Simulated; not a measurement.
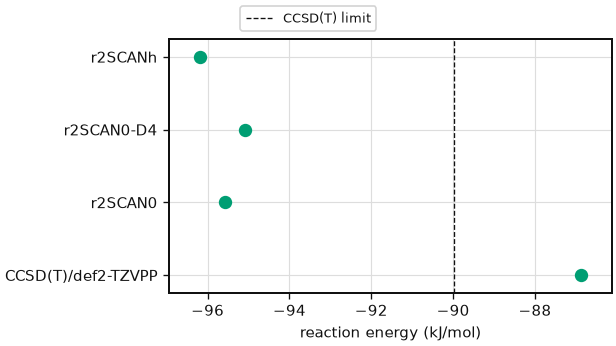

Electronic reaction energy of C₂H₆O₂Se (COC(O)[SeH]) + CH₃AlS ([CH2]1[AlH][S]1) → C₂H₅AlS ([CH3][Al]1[CH2][S]1) + CH₄O₂Se (OC(O)[SeH]) (SMILES in brackets) at several levels (functionals in def2-TZVPP unless a basis is named), isolated molecules at PBE0-D4 triple-zeta geometries, minima by their frequencies, no zero-point or thermal terms. The line is frozen-core CCSD(T) at the basis limit (MP2 extrapolated from triple and quadruple zeta, plus CCSD(T) less MP2 in a smaller set). No dispersion term is added to r2SCANh and r2SCAN0. The distance of CCSD(T)/def2-TZVPP to the limit includes basis error.

What range do the values span, the line included?

From −96.2 kJ/mol (r2SCANh) to −86.9 kJ/mol (CCSD(T)/def2-TZVPP).

Give the values.

```tsv
level	kJ/mol	less CCSD(T) limit
r2SCANh	−96.2	−6.2
r2SCAN0-D4	−95.1	−5.1
r2SCAN0	−95.6	−5.6
CCSD(T)/def2-TZVPP	−86.9	3.1
CCSD(T) limit	−90.0	0.0
```

Known limits of this run: no scalar relativity up to krypton; outer-core shells are correlated without core-valence functions, which makes the correlated values less sure; one conformer of each flexible molecule.
